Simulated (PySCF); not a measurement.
## Electronic structure of C₃H₈N₂OSi₂ in real space

```xyz
16

N    -2.0715    3.0862    1.0732
C    -1.8112    2.0833    0.5826
Si   -1.3354    0.4307   -0.1783
Si   -1.7685   -1.3770    1.1764
O     0.2850    0.3748   -0.2936
C     1.1808    1.2764   -0.8730
C     2.5906    0.7524   -0.7692
N     2.9583   -0.3292   -0.2638
H    -1.9373    0.5752   -1.5162
H    -1.2895   -2.6311    0.5875
H    -3.2215   -1.4811    1.3248
H    -1.1815   -1.2649    2.5142
H     0.9350    1.4360   -1.9310
H     1.1170    2.2494   -0.3683
H     3.3497    1.4055   -1.1898
H     2.1922   -0.8900    0.1130
```

Geometry: GFN2-xTB.

Computed with B3LYP/def2-SVPD, SCF density, gas phase (PySCF 2.14.0).

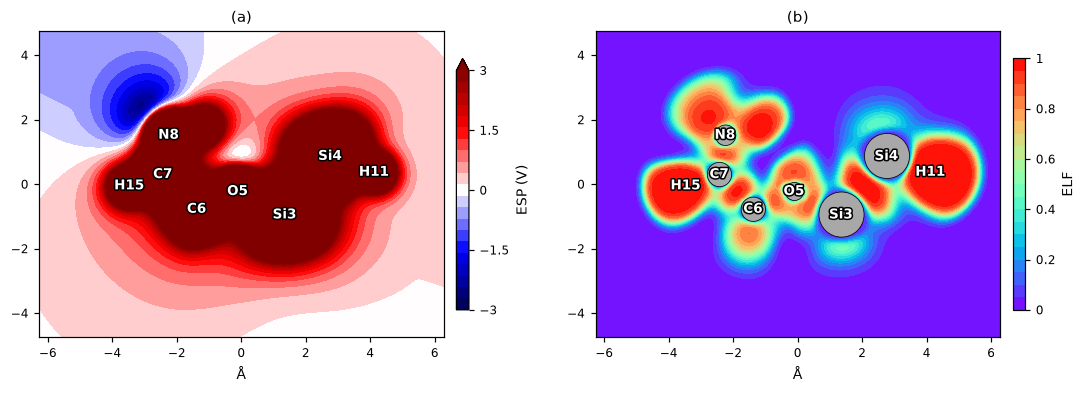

Figure 1. (a) electrostatic potential; (b) electron localisation function on the plane of atoms Si4, Si3 and O5. Grey discs cover the atomic cores in the ELF map.

Q: Interpret the plot.

A:
- The plane passes through Si, O, C, N and H nuclei.
- C–O (1.40 Å): the ELF peaks at about 0.90 between the atoms: a shared but strongly polarised pair.
- C–C (1.51 Å): the ELF peaks at about 0.95 between the atoms, as expected for localised, covalent bonding.
- Si–O (1.63 Å): the ELF peaks at about 0.90 between the atoms (a polar covalent bond).
- Si–Si (2.30 Å): the ELF peaks at about 1 between the atoms: a covalent bond.
- The ELF also peaks beside O5 and N8, away from the bonds: lone-pair regions.
- In this plane, outside the dense part of the molecule, the potential is most negative (−2.5 V) near N8.

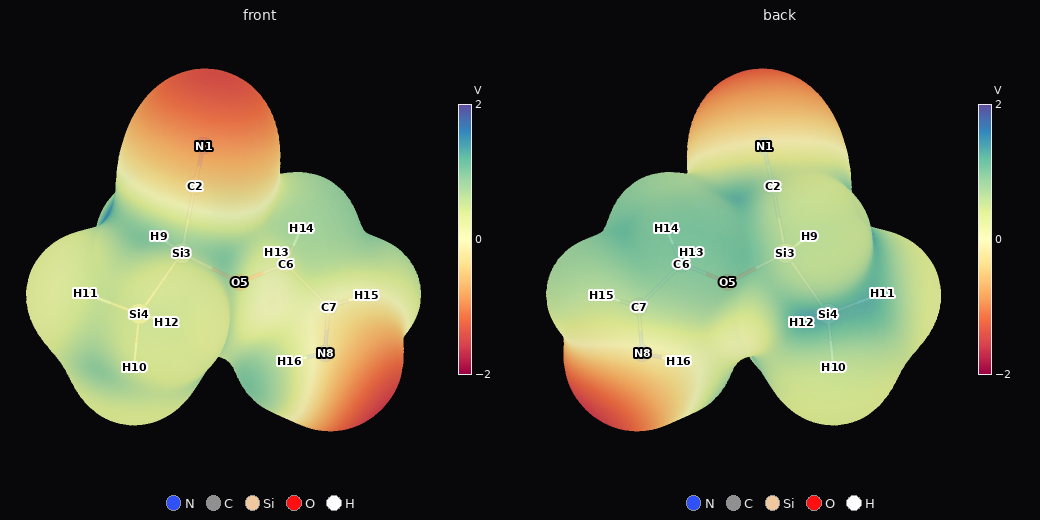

Figure 2. The electrostatic potential painted on the density surface at 0.001 e/bohr³, seen from the front and from behind; the colour scale runs from red (negative) to blue (positive).

Q: Which sites attract a positive test charge, and which a negative one?

A: A positive charge is drawn to the negative regions and a negative charge to the positive ones. The most negative region (about −1.5 V) lies over N8, the most positive (about +1.4 V) over Si3. N8 is a likely acceptor of a hydrogen bond.

Q: What dipole moment does the calculation give?

A: Its dipole moment is 2.64 D.

Cost: the TDDFT B3LYP/def2-SVPD run behind this (16 atoms in its input) needed 66 s on one thread of Arm Neoverse V1, with a peak memory of 0.9 GiB. The host was shared, so the time is rough.
